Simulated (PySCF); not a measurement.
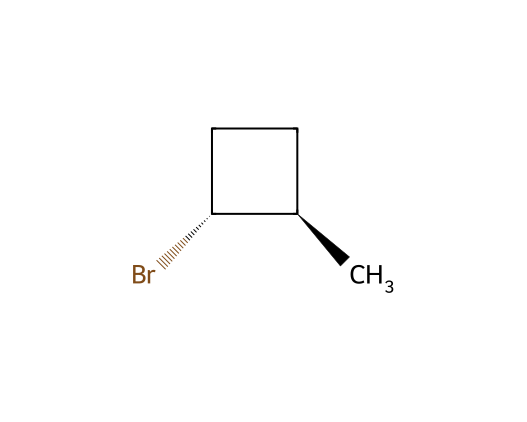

Computed geometry: GFN2-xTB optimisation. No frequency run is at hand to confirm it as a minimum. Level of theory: PBE0/def2-SVPD, gas phase (PySCF 2.14.0). Excitations: vertical, linear response.

What does the calculation give?

The species is C5H9Br (`C[C@@H]1CC[C@H]1Br`).
- dipole moment: 2.42 D
- HOMO energy (Kohn–Sham orbital): −7.68 eV
- LUMO energy (Kohn–Sham orbital): −0.13 eV
- HOMO–LUMO gap: 7.55 eV
- mean static polarisability: 80.2 bohr³
- lowest vertical singlet excitation: 6.02 eV
- its oscillator strength: 0.004
- brightest of the 6 lowest singlets: 7.73 eV
- its oscillator strength: 0.06

The geometry is semi-empirical. Around Br such bond lengths and angles can be off by a tenth of an ångström or more and by several degrees, and values that hang on the shape move with them.

Time and hardware: the TDDFT PBE0/def2-SVPD run behind this (15 atoms in its input) took 76 s of wall time on one thread of Arm Neoverse N1, with a peak memory of 0.87 GiB. The host was shared, so the time is rough.
